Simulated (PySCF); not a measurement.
**NMR shielding calculation, with input and output: C₅H₈Ge**

- system: C₅H₈Ge
- method: GIAO B97-D/pcSseg-1 NMR shielding, non-relativistic, gas phase (PySCF 2.14.0)

The geometry comes from this level: PBE0-D3(BJ)/def2-SVP. Figures and captions count atoms from 1; the log counts them from 0 in places.

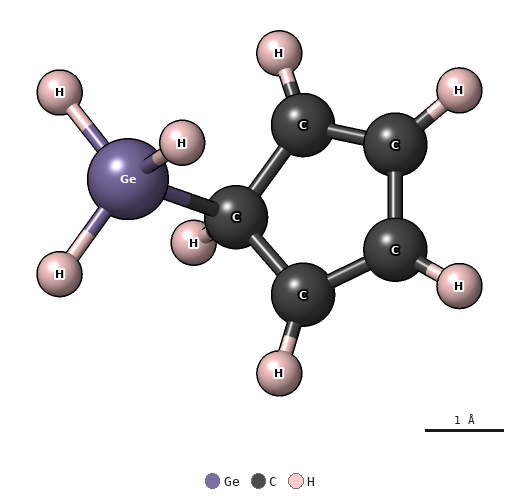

The input geometry (ball-and-stick view, seen at a tilt). Sticks mark near contacts. Bond lengths as drawn: C–C 1.36 to 1.48 Å, C–Ge 1.99 Å, C–H 1.09 to 1.10 Å and Ge–H 1.53 to 1.54 Å.

**The input**
```
{"job": {"kind": "nmr", "xc": "B97-D", "basis": "pcSseg-1", "pop": false}, "charge": 0, "multiplicity": 1}
Ge     0.176359     1.253277     1.841427
C     -0.170223     0.356051     0.094622
C     -0.217990     1.433357    -0.922667
C      0.907422     1.363486    -1.683110
C      1.699078     0.226079    -1.256389
C      1.060182    -0.402868    -0.233679
H     -1.026171     2.149707     2.199161
H      1.455791     2.090003     1.704603
H      0.339519     0.182394     2.938815
H     -1.091745    -0.230669     0.240517
H     -1.017471     2.171092    -1.002284
H      1.182740     2.051439    -2.484063
H      2.656936    -0.066584    -1.689364
H      1.394884    -1.294479     0.298125
```

The first line tells a small driver script what to run in PySCF; the rest is the geometry in Å.

Machine: 1 CPU thread, shared host.

Command:
```bash
OMP_NUM_THREADS=1 python <driver script> task.json out
```

**Log**
```
coarse grid: 53096 points
cycle   1  E = -2272.8546656864  dE = -7.557e-02  |g| = 9.028e-01  |ddm| = 3.560e+00
cycle   2  E = -2272.6509016535  dE =  2.038e-01  |g| = 1.266e+00  |ddm| = 1.693e+00
cycle   3  E = -2272.9443620857  dE = -2.935e-01  |g| = 2.119e-01  |ddm| = 1.427e+00
cycle   4  E = -2272.9541092994  dE = -9.747e-03  |g| = 1.245e-01  |ddm| = 3.521e-01
cycle   5  E = -2272.9578016379  dE = -3.692e-03  |g| = 4.284e-02  |ddm| = 1.413e-01
cycle   6  E = -2272.9582760357  dE = -4.744e-04  |g| = 7.945e-03  |ddm| = 4.271e-02
cycle   7  E = -2272.9582871970  dE = -1.116e-05  |g| = 2.171e-03  |ddm| = 9.549e-03
cycle   8  E = -2272.9582885288  dE = -1.332e-06  |g| = 4.996e-04  |ddm| = 3.071e-03
final grid: 112056 points
cycle   9  E = -2272.9582591944  dE = -1.952e-07  |g| = 7.380e-04  |ddm| = 3.653e-03
cycle  10  E = -2272.9582589889  dE =  2.055e-07  |g| = 1.165e-03  |ddm| = 1.722e-03
cycle  11  E = -2272.9582593292  dE = -3.404e-07  |g| = 8.970e-05  |ddm| = 1.051e-03
cycle  12  E = -2272.9582593306  dE = -1.418e-09  |g| = 3.890e-05  |ddm| = 1.086e-04
cycle  13  E = -2272.9582593310  dE = -4.243e-10  |g| = 9.448e-06  |ddm| = 4.606e-05
```

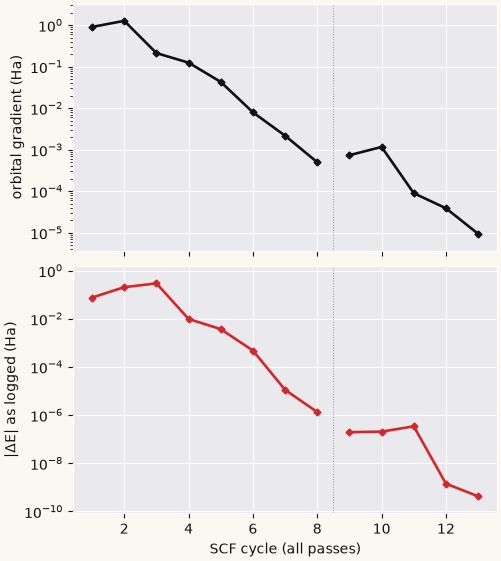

Convergence of the self-consistent field: orbital gradient and size of the energy change against the SCF cycle. The dotted line marks the change from a coarse to the final integration grid. The first 8 cycles use a coarse grid, the final grid takes over at cycle 9, and the field converges after 13 cycles in all.

```
converged SCF energy = -2272.9582593310

GIAO shielding tensors (ppm)
atom      isotropic    diamagn.    paramagn.     s11        s22        s33       span
  0 Ge    1450.993    2757.398   -1306.404   1323.495   1434.144   1595.342    271.847
  1 C      130.162     247.065    -116.904    107.502    137.575    145.407     37.905
  2 C       44.666     253.691    -209.025    -51.477     35.932    149.543    201.021
  3 C       48.116     252.790    -204.674    -43.511     44.425    143.434    186.945
  4 C       48.122     252.561    -204.439    -43.514     44.444    143.435    186.949
  5 C       44.672     252.515    -207.843    -51.498     35.963    149.550    201.048
  6 H       26.834      28.330      -1.496     20.463     22.233     37.806     17.343
  7 H       28.728      28.287       0.441     22.019     25.687     38.478     16.459
  8 H       26.834      28.481      -1.647     20.468     22.228     37.806     17.338
  9 H       27.686      30.540      -2.854     24.343     24.637     34.077      9.735
 10 H       24.843      31.397      -6.555     23.076     23.985     27.467      4.390
 11 H       24.746      30.323      -5.577     23.239     23.815     27.184      3.946
 12 H       24.746      30.830      -6.083     23.239     23.815     27.185      3.946
 13 H       24.842      32.000      -7.159     23.077     23.983     27.465      4.389
```

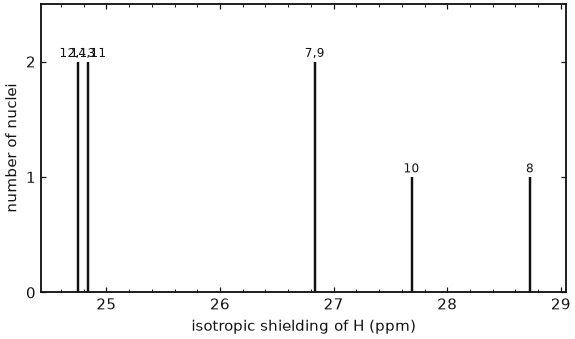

Isotropic shieldings of the hydrogen nuclei in this fixed geometry, labelled by atom number; shielding grows to the right, so chemical shift grows to the left. The least shielded is H12 (24.7 ppm), the most shielded H8 (28.7 ppm).

**Key numbers**

- outcome: converged
- total energy: −2272.958259 hartree
- HOMO: −5.34 eV
- LUMO: −1.47 eV
- dipole moment: 0.38 D
- isotropic shielding, Ge: 1451.0 ppm
- isotropic shielding, C: 44.7 to 130.2 ppm
- isotropic shielding, H: 24.7 to 28.7 ppm
- wall time: 28 s
- peak memory: 0.76 GiB

Spin–orbit coupling is left out, which matters for the heavy atoms.

Hardware: one thread of Arm Neoverse V1. The machine was shared with other jobs.
